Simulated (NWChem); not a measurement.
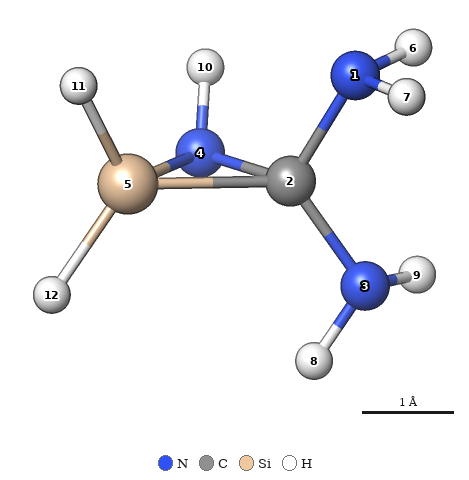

Figure 1. The structure as given in the input (ball-and-stick view, seen at a tilt; atoms are numbered from 1 in the order of the input).

Energy and gradient calculation of CH7N3Si

The run: energy and gradient calculation of CH7N3Si, SMILES NC1(N)N[SiH2]1. Method and program: PBE0/def2-SVP, RKS (NWChem 7.3.0).

The geometry comes from this level: PBE0-D4/def2-TZVP.

## The input
```
start a
title "CH7N3Si gradient"
memory stack 880 mb heap 220 mb global 1100 mb

geometry noautosym nocenter noautoz
 load a.xyz
end

basis spherical bse
 N library def2-SVP
 C library def2-SVP
 Si library def2-SVP
 H library def2-SVP
end

dft
 xc pbe0
 grid fine
 convergence energy 1e-08
 iterations 100
 mulliken
 print low
end

task dft gradient
```

## File a.xyz
```
12
CH7N3Si gradient
N     -0.698000     1.342500    -0.217500
C      0.086900     0.193800     0.132500
N      1.188300     0.476900     1.004500
N      0.362400    -0.683200    -1.043700
Si    -0.791200    -1.425500     0.017800
H     -0.139900     1.989200    -0.771300
H     -0.967600     1.834500     0.625700
H      1.613600    -0.376400     1.344400
H      1.910000     0.982800     0.494400
H      0.087600    -0.290500    -1.935700
H     -2.237500    -1.426600    -0.294800
H     -0.338000    -2.672700     0.677600
```

Run as:
```bash
nwchem a.nw > a.out
```

## What the program printed
```
Northwest Computational Chemistry Package (NWChem) 7.3.0
             --------------------------------------------------------

           Job information
           ---------------

    nwchem branch   = 7.3.0
    use scalapack   = T
    input           = a.nw
    prefix          = a.
    data base       = ./a.db
    status          = startup
    nproc           =        1

           Memory information
           ------------------

    heap     =     28835840 doubles =      220.0 Mbytes
    stack    =    115343357 doubles =      880.0 Mbytes
    global   =    144179200 doubles =     1100.0 Mbytes (distinct from heap & stack)
    total    =    288358397 doubles =     2200.0 Mbytes
    verify   = yes
    hardfail = no

           Directory information
           ---------------------

  0 permanent = .
  0 scratch   = .

                                NWChem Input Module
                                -------------------

                                 CH7N3Si gradient
                                 ----------------

 Scaling coordinates for geometry "geometry" by  1.889725989
 (inverse scale =  0.529177249)

                             Geometry "geometry" -> ""
                             -------------------------

 Output coordinates in angstroms (scale by  1.889725989 to convert to a.u.)

  No.       Tag          Charge          X              Y              Z
 ---- ---------------- ---------- -------------- -------------- --------------
    1 N                    7.0000    -0.69800000     1.34250000    -0.21750000
    2 C                    6.0000     0.08690000     0.19380000     0.13250000
    3 N                    7.0000     1.18830000     0.47690000     1.00450000
    4 N                    7.0000     0.36240000    -0.68320000    -1.04370000
    5 Si                  14.0000    -0.79120000    -1.42550000     0.01780000
    6 H                    1.0000    -0.13990000     1.98920000    -0.77130000
    7 H                    1.0000    -0.96760000     1.83450000     0.62570000
    8 H                    1.0000     1.61360000    -0.37640000     1.34440000
    9 H                    1.0000     1.91000000     0.98280000     0.49440000
   10 H                    1.0000     0.08760000    -0.29050000    -1.93570000
   11 H                    1.0000    -2.23750000    -1.42660000    -0.29480000
   12 H                    1.0000    -0.33800000    -2.67270000     0.67760000

      Atomic Mass
      -----------

      N                 14.003070
      C                 12.000000
      Si                27.976930
      H                  1.007825

 Effective nuclear repulsion energy (a.u.)     241.6475668429

            Nuclear Dipole moment (a.u.)
            ----------------------------
        X                 Y               Z
 ---------------- ---------------- ----------------
    -8.8029105726   -20.4099855397    -1.1572681954

            XYZ format geometry
            -------------------
    12
 geometry
 N                    -0.69800000     1.34250000    -0.21750000
 C                     0.08690000     0.19380000     0.13250000
 N                     1.18830000     0.47690000     1.00450000
 N                     0.36240000    -0.68320000    -1.04370000
 Si                   -0.79120000    -1.42550000     0.01780000
 H                    -0.13990000     1.98920000    -0.77130000
 H                    -0.96760000     1.83450000     0.62570000
 H                     1.61360000    -0.37640000     1.34440000
 H                     1.91000000     0.98280000     0.49440000
 H                     0.08760000    -0.29050000    -1.93570000
 H                    -2.23750000    -1.42660000    -0.29480000
 H                    -0.33800000    -2.67270000     0.67760000

 ==============================================================================
                                internuclear distances
 ------------------------------------------------------------------------------
       center one      |      center two      | atomic units |  angstroms
 ------------------------------------------------------------------------------
    2 C                |   1 N                |     2.71100  |     1.43460
    3 N                |   2 C                |     2.70806  |     1.43304
    4 N                |   2 C                |     2.82100  |     1.49281
    5 Si               |   2 C                |     3.48773  |     1.84563
    5 Si               |   4 N                |     3.27778  |     1.73453
    6 H                |   1 N                |     1.92380  |     1.01803
    7 H                |   1 N                |     1.91389  |     1.01279
    8 H                |   3 N                |     1.91277  |     1.01219
    9 H                |   3 N                |     1.92436  |     1.01833
   10 H                |   4 N                |     1.91357  |     1.01262
   11 H                |   5 Si               |     2.79622  |     1.47970
   12 H                |   5 Si               |     2.80052  |     1.48197
 ------------------------------------------------------------------------------
                         number of included internuclear distances:         12
 ==============================================================================

 ==============================================================================
                                 internuclear angles
 ------------------------------------------------------------------------------
        center 1       |       center 2       |       center 3       |  degrees
 ------------------------------------------------------------------------------
    2 C                |   1 N                |   6 H                |   109.96
    2 C                |   1 N                |   7 H                |   109.36
    6 H                |   1 N                |   7 H                |   106.87
    1 N                |   2 C                |   3 N                |   114.25
    1 N                |   2 C                |   4 N                |   112.28
    1 N                |   2 C                |   5 Si               |   115.28
    3 N                |   2 C                |   4 N                |   116.98
    3 N                |   2 C                |   5 Si               |   125.23
    2 C                |   4 N                |   5 Si               |    69.30
    2 C                |   3 N                |   8 H                |   111.15
    2 C                |   3 N                |   9 H                |   109.76
    8 H                |   3 N                |   9 H                |   106.81
    2 C                |   4 N                |   5 Si               |    69.30
    2 C                |   4 N                |  10 H                |   114.59
    5 Si               |   4 N                |  10 H                |   121.64
    5 Si               |   4 N                |   2 C                |    69.30
    2 C                |   5 Si               |  11 H                |   118.61
    2 C                |   5 Si               |  12 H                |   124.42
    4 N                |   5 Si               |  11 H                |   121.41
    4 N                |   5 Si               |  12 H                |   115.42
   11 H                |   5 Si               |  12 H                |   113.10
 ------------------------------------------------------------------------------
                            number of included internuclear angles:         21
 ==============================================================================

                      Basis "ao basis" -> "" (spherical)
                      -----
  [basis functions not shown]

 Summary of "ao basis" -> "" (spherical)
 ------------------------------------------------------------------------------
       Tag                 Description            Shells   Functions and Types
 ---------------- ------------------------------  ------  ---------------------
 N                          def2-SVP                 6       14   3s2p1d
 C                          def2-SVP                 6       14   3s2p1d
 Si                         def2-SVP                 8       18   4s3p1d
 H                          def2-SVP                 3        5   2s1p

                                 NWChem DFT Module
                                 -----------------

                                 CH7N3Si gradient

  Caching 1-el integrals
   Time after variat. SCF:      0.2

     ---------------------------------------------
      Total Density - Mulliken Population Analysis
     ---------------------------------------------

    Atom       Charge   Shell Charges
 -----------   ------   -------------------------------------------------------
    1 N    7     7.48   1.99  1.05  0.41  2.50  1.51  0.01
    2 C    6     5.91   1.99  0.92  0.30  1.72  0.89  0.09
    3 N    7     7.45   1.99  1.05  0.39  2.50  1.50  0.01
    4 N    7     7.73   1.99  1.07  0.51  2.53  1.62  0.02
    5 Si  14    13.36   2.00  1.99  0.99  0.27  5.94  1.09  0.89  0.20
    6 H    1     0.79   0.61  0.14  0.04
    7 H    1     0.78   0.61  0.13  0.04
    8 H    1     0.79   0.62  0.13  0.04
    9 H    1     0.80   0.61  0.14  0.04
   10 H    1     0.77   0.60  0.13  0.04
   11 H    1     1.07   0.69  0.37  0.01
   12 H    1     1.07   0.69  0.37  0.01
   Time prior to 1st pass:      0.2

           Memory utilization after 1st SCF pass:
           Heap Space remaining (MW):        0.00                 468
          Stack Space remaining (MW):      115.34           115342460

   convergence    iter        energy       DeltaE   RMS-Dens  Diis-err    time
 ---------------- ----- ----------------- --------- --------- ---------  ------
 d= 0,ls=0.0,diis     1   -495.3404023820 -7.37D+02  1.04D-02  6.44D-01     1.9
 d= 0,ls=0.0,diis     2   -495.3495913114 -9.19D-03  5.88D-03  6.28D-01     3.3
 d= 0,ls=0.0,diis     3   -495.4147730060 -6.52D-02  1.69D-03  4.68D-02     4.9
 d= 0,ls=0.0,diis     4   -495.4192277460 -4.45D-03  5.78D-04  6.80D-03     6.5
 d= 0,ls=0.0,diis     5   -495.4199405666 -7.13D-04  1.37D-04  2.64D-04     8.0
  Resetting Diis
 d= 0,ls=0.0,diis     6   -495.4199704902 -2.99D-05  2.83D-05  4.41D-06     9.6
 d= 0,ls=0.0,diis     7   -495.4199708947 -4.05D-07  2.38D-05  1.56D-06    11.2
 d= 0,ls=0.0,diis     8   -495.4199706863  2.08D-07  1.42D-05  3.18D-06    12.7
 d= 0,ls=0.0,diis     9   -495.4199710947 -4.08D-07  8.28D-07  3.67D-09    14.3
 d= 0,ls=0.0,diis    10   -495.4199710951 -3.91D-10  3.05D-07  1.46D-09    15.9

         Total DFT energy =     -495.419971095112
      One electron energy =    -1160.333288004354
           Coulomb energy =      472.651525571734
    Exchange-Corr. energy =      -49.385775505371
 Nuclear repulsion energy =      241.647566842879

 Numeric. integr. density =       47.999995910788

     Total iterative time =     15.7s

     ---------------------------------------------
      Total Density - Mulliken Population Analysis
     ---------------------------------------------

    Atom       Charge   Shell Charges
 -----------   ------   -------------------------------------------------------
    1 N    7     7.19   1.99  1.00  0.42  2.43  1.33  0.02
    2 C    6     6.13   1.99  0.91  0.26  2.03  0.85  0.09
    3 N    7     7.14   1.99  1.00  0.39  2.43  1.32  0.02
    4 N    7     7.36   1.99  1.01  0.52  2.39  1.43  0.02
    5 Si  14    13.58   2.00  1.98  1.02  0.21  5.93  1.32  0.86  0.26
    6 H    1     0.90   0.73  0.13  0.05
    7 H    1     0.88   0.72  0.11  0.05
    8 H    1     0.89   0.73  0.12  0.05
    9 H    1     0.91   0.73  0.14  0.05
   10 H    1     0.87   0.71  0.11  0.05
   11 H    1     1.07   0.73  0.33  0.01
   12 H    1     1.08   0.73  0.34  0.01

     -------------------------------------------
      Total Density - Lowdin Population Analysis
     -------------------------------------------

    Atom       Charge   Shell Charges
 -----------   ------   -------------------------------------------------------
    1 N    7     7.11   1.97  0.72  0.44  2.24  1.69  0.05
    2 C    6     6.07   1.96  0.59  0.30  1.88  1.14  0.20
    3 N    7     7.11   1.97  0.73  0.43  2.24  1.69  0.05
    4 N    7     7.24   1.97  0.77  0.47  2.22  1.77  0.04
    5 Si  14    13.57   2.00  1.93  0.63  0.34  5.82  1.34  1.11  0.40
    6 H    1     0.95   0.61  0.22  0.12
    7 H    1     0.94   0.60  0.21  0.12
    8 H    1     0.94   0.61  0.21  0.13
    9 H    1     0.95   0.61  0.22  0.12
   10 H    1     0.95   0.59  0.22  0.13
   11 H    1     1.09   0.64  0.42  0.03
   12 H    1     1.10   0.64  0.43  0.03

                         DFT ENERGY GRADIENTS

    atom               coordinates                        gradient
                 x          y          z           x          y          z
   1 N      -1.319029   2.536957  -0.411015    0.002641   0.006932   0.001572
   2 C       0.164217   0.366229   0.250389   -0.005916  -0.005722   0.002886
   3 N       2.245561   0.901210   1.898230    0.006617  -0.001090  -0.001290
   4 N       0.684837  -1.291061  -1.972307   -0.004110  -0.003964  -0.002729
   5 Si     -1.495151  -2.693804   0.033637    0.005393   0.006968  -0.003743
   6 H      -0.264373   3.759043  -1.457546   -0.002827  -0.002949   0.001558
   7 H      -1.828499   3.466702   1.182402    0.001037  -0.002521  -0.003601
   8 H       3.049262  -0.711293   2.540548   -0.002387   0.003379  -0.001356
   9 H       3.609377   1.857223   0.934281   -0.003213  -0.001335   0.002544
  10 H       0.165540  -0.548965  -3.657943    0.000457  -0.001668   0.005138
  11 H      -4.228262  -2.695883  -0.557091    0.002606  -0.000136   0.000249
  12 H      -0.638727  -5.050671   1.280478   -0.000297   0.002107  -0.001229

 Task  times  cpu:       19.4s     wall:       19.4s
 Total times  cpu:       19.4s     wall:       19.4s
```

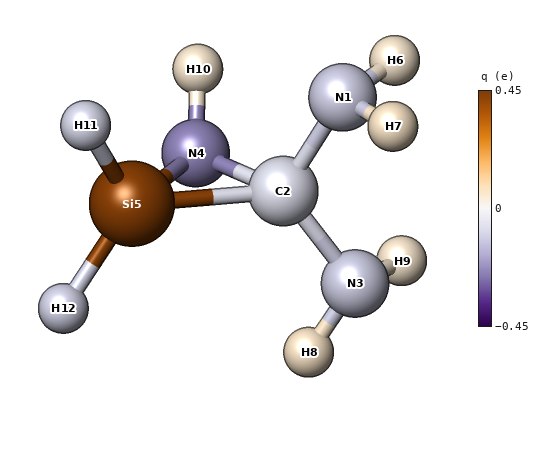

Figure 2. Löwdin charges, as the colour of each atom (ball-and-stick view, seen at a tilt; atoms are numbered from 1 in the order of the input). By element: N −0.24 to −0.11, C −0.07, Si +0.43 and H −0.10 to +0.06 e.

## Summary

| quantity | value |
| --- | --- |
| outcome | converged |
| total energy | −495.419971 hartree |
| largest force | 0.492 eV/Å |
| hardware | 1 thread of AMD EPYC (Zen 5), 16 GiB of memory available, shared host |
| wall time | 20 s |
| peak memory | 0.13 GiB |
